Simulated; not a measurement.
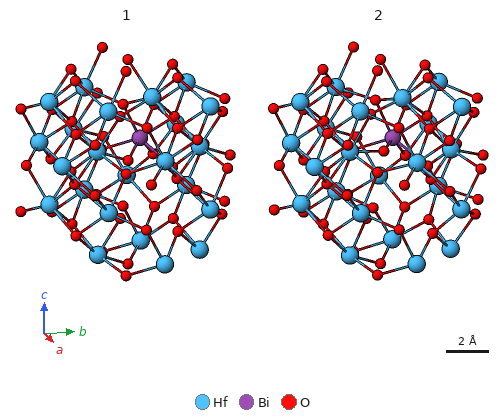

Two geometries of a defect cell of composition Hf30BiO64 (cell charge −1), drawn at one scale. One is the start of a relaxation, the other its converged end. Style: ball-and-stick. Shown: the atoms within 5.8 Å of the atom that moves most (axes of the cell of the calculation (origin shifted)), slightly off an axis.

Computed with an electronic-structure code, DFT, PBEsol, PAW, plane waves. (plane-wave cutoff 420 eV; k-point mesh 1 × 1 × 1; mesh shifted by (0.25, 0.25, 0.25); collinear spin; atoms relaxed in a fixed cell; force threshold 0.03 eV/Å; at most 80 steps)

> Which one is relaxed?

Structure 2 is the relaxed one. Over 8 geometry steps the energy falls by 3.139 eV per cell of the calculation. Largest force component: 3 eV/Å at the start, 0.022 eV/Å at the end. The atom that moves furthest is an O atom (0.53 Å along [1 1 3]). Largest moves by element: O 0.53 Å, Hf 0.15 Å, Bi 0.07 Å. The lattice vectors keep their values. Some distances before and after: Hf–O 2.252 → 2.062 Å, Hf–Hf 3.469 → 3.303 Å, Hf–O 2.182 → 2.017 Å, Hf–O 2.261 → 2.099 Å. Among the angles between lasting bonds that change: Hf–O–Hf 126.0° → 136.4°, Hf–O–Hf 105.9° → 114.6°, Hf–O–Hf 123.9° → 132.0°. Cost: 18 s on 1 × NVIDIA GB200 with 8 threads of Arm Neoverse-V2, peak memory 2.2 GiB.

Limits of the set-up: the cell is charged, on a uniform background, and energies carry no finite-size correction.
